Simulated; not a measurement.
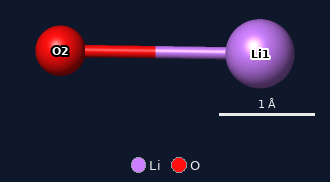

The structure as given in the input (ball-and-stick view, seen at a tilt; atoms are numbered from 1 in the order of the input). Sticks mark near contacts. Bond lengths as drawn: Li–O 2.10 Å.

# Run report: LiO, single-point calculation

The run: single-point calculation of LiO (lithium oxide), multiplicity 2, SMILES [Li][O]. Method and program: CCSD/STO-3G, UHF.

A bond length was changed on purpose from its optimised value.

The input:
```yaml
crystal:
  periodic: [false, false, false]
  atoms:
    - symbol: Li
      position_ang: [-0.000000, -0.000000, -0.477560]
    - symbol: O
      position_ang: [0.000000, 0.000000, 1.623240]
basis:
  gaussian: {orbitals: STO-3G}
magnetization: {spin_polarized: true, initial_magnetization: 1}
correlation: {method: ccsd, frozen_orbitals: {Li: 0, O: 1}}
accuracy: high
scf: {omitted_lower_state_checks: [cluster_reference, increment]}
```

Hardware: 1 thread of Arm Neoverse V2, 24 GiB of memory available, shared host.

Command:
```bash
dft run job.yaml --threads 1 --pin off --max-ram 3480MiB --events-out events.jsonl --progress --plain --runs-dir runs
```

What the program printed:
```
Functional definition: HF
  name "HF"
  exchange = exact_x
  correlation = 0
these checks for a lower state are left out or cut short: cluster_reference, increment
149 factors; integrals over basis functions are off by at most 7.9e-8 eV
mean field evaluation 1: about -2204.7940 eV, gradient 1.0e1 eV
mean field evaluation 2: about -2204.8131 eV, gradient 1.0e1 eV
mean field evaluation 4: about -2206.5650 eV, gradient 1.7e0 eV
mean field evaluation 8: about -2206.0797 eV, gradient 3.6e0 eV
mean field evaluation 16: about -2207.6769 eV, gradient 2.7e-3 eV
mean field evaluation 32: about -2208.0196 eV, gradient 4.5e-4 eV
mean field evaluation 64: about -2205.4230 eV, gradient 1.0e1 eV
mean field evaluation 96: about -2207.6769 eV, gradient 1.1e-8 eV
mean field evaluation 128: about -2206.7288 eV, gradient 1.4e-1 eV
mean field evaluation 160: about -2207.9000 eV, gradient 1.1e0 eV
mean field evaluation 192: about -2206.5497 eV, gradient 8.0e-4 eV
mean field evaluation 224: about -2208.0196 eV, gradient 9.4e-4 eV
mean field evaluation 256: about -2207.6769 eV, gradient 3.5e-6 eV
mean field -2208.01961227 eV, -81.1432241013 hartree, gradient 1.4e-8 eV, S^2 1.754539; 19 other end points of the search recorded, 0 dependent functions left out
1 core orbitals not correlated: weight in the atoms' cores, before any rotation towards them, 1.000 or more for the frozen orbitals, at most 0.000 for the correlated occupied ones
reference -2208.01961227 eV, -81.1432241013 hartree; 5, 4 occupied and 4, 5 virtual orbitals, 149 factors
second order -0.09500274 eV of doubles, -0.00000000 eV of singles
cycle   1  -0.11413966 eV  change   -1.9e-2 eV  update   1.7e-2
cycle   2  -0.13442651 eV  change   -2.0e-2 eV  update   9.7e-3
cycle   3  -0.13960837 eV  change   -5.2e-3 eV  update   4.6e-3
cycle   4  -0.14315150 eV  change   -3.5e-3 eV  update   3.2e-3
cycle   5  -0.14418880 eV  change   -1.0e-3 eV  update   1.9e-3
cycle   6  -0.14465932 eV  change   -4.7e-4 eV  update   1.6e-3
cycle   7  -0.14500143 eV  change   -3.4e-4 eV  update   1.4e-3
cycle   8  -0.14534492 eV  change   -3.4e-4 eV  update   1.2e-3
cycle   9  -0.14547239 eV  change   -1.3e-4 eV  update   1.2e-3
cycle  10  -0.14564298 eV  change   -1.7e-4 eV  update   1.2e-3
cycle  11  -0.14606935 eV  change   -4.3e-4 eV  update   1.2e-3
cycle  12  -0.14611831 eV  change   -4.9e-5 eV  update   1.1e-3
cycle  13  -0.14718052 eV  change   -1.1e-3 eV  update   1.1e-3
cycle  14  -0.15188698 eV  change   -4.7e-3 eV  update   1.1e-3
cycle  15  -0.16158842 eV  change   -9.7e-3 eV  update   1.0e-3
cycle  16  -0.16984821 eV  change   -8.3e-3 eV  update   5.8e-4
cycle  17  -0.16837574 eV  change    1.5e-3 eV  update   1.9e-4
cycle  18  -0.17024728 eV  change   -1.9e-3 eV  update   1.4e-4
cycle  19  -0.16940356 eV  change    8.4e-4 eV  update   6.6e-5
cycle  20  -0.16994041 eV  change   -5.4e-4 eV  update   4.6e-5
cycle  21  -0.16960171 eV  change    3.4e-4 eV  update   2.7e-5
cycle  22  -0.16987548 eV  change   -2.7e-4 eV  update   1.4e-5
cycle  23  -0.16974762 eV  change    1.3e-4 eV  update   1.1e-5
cycle  24  -0.16974282 eV  change    4.8e-6 eV  update   2.9e-6
cycle  25  -0.16973959 eV  change    3.2e-6 eV  update   7.6e-7
cycle  26  -0.16973971 eV  change   -1.2e-7 eV  update   4.2e-7
cycle  27  -0.16973991 eV  change   -1.9e-7 eV  update   2.4e-7
cycle  28  -0.16973988 eV  change    2.1e-8 eV  update   1.8e-7
cycle  29  -0.16973996 eV  change   -7.9e-8 eV  update   1.1e-7
cycle  30  -0.16973990 eV  change    5.9e-8 eV  update   3.6e-8
cycle  31  -0.16973996 eV  change   -5.3e-8 eV  update   1.2e-8
cycle  32  -0.16973995 eV  change    2.5e-9 eV  update   5.5e-9
cycle  33  -0.16973996 eV  change   -1.2e-9 eV  update   2.1e-9
cycle  34  -0.16973996 eV  change  -9.5e-10 eV  update   1.3e-9
cycle  35  -0.16973996 eV  change   -1.8e-9 eV  update  6.9e-10
cycle  36  -0.16973996 eV  change  -3.4e-11 eV  update  2.8e-10
Total energy: -2208.18935222 eV, -81.1494619298 hartree
Checks for a lower state left out: cluster_reference, increment
```

Key numbers:

| quantity | value |
| --- | --- |
| outcome | converged |
| total energy | −81.149462 hartree |
| SCF energy | −81.143224 hartree |
| MP2 energy | −81.146715 hartree |
| CCSD energy | −81.149462 hartree |
| correlation energy | −0.006238 hartree |
| basis functions | 10 |
| T1 diagnostic | 0.009 |
| ⟨S²⟩ | 1.755 |
| SCF solution under orbital rotations | stable |
| peak memory | 0.08 GiB |

Remarks:

⟨S²⟩ is 1.75 against 0.75 for a pure state: the solution is spin-contaminated.

The run behind this (2 atoms in its input) took 0.32 s of wall time on one thread of Arm Neoverse V2. The machine was shared, and the program was a development build.
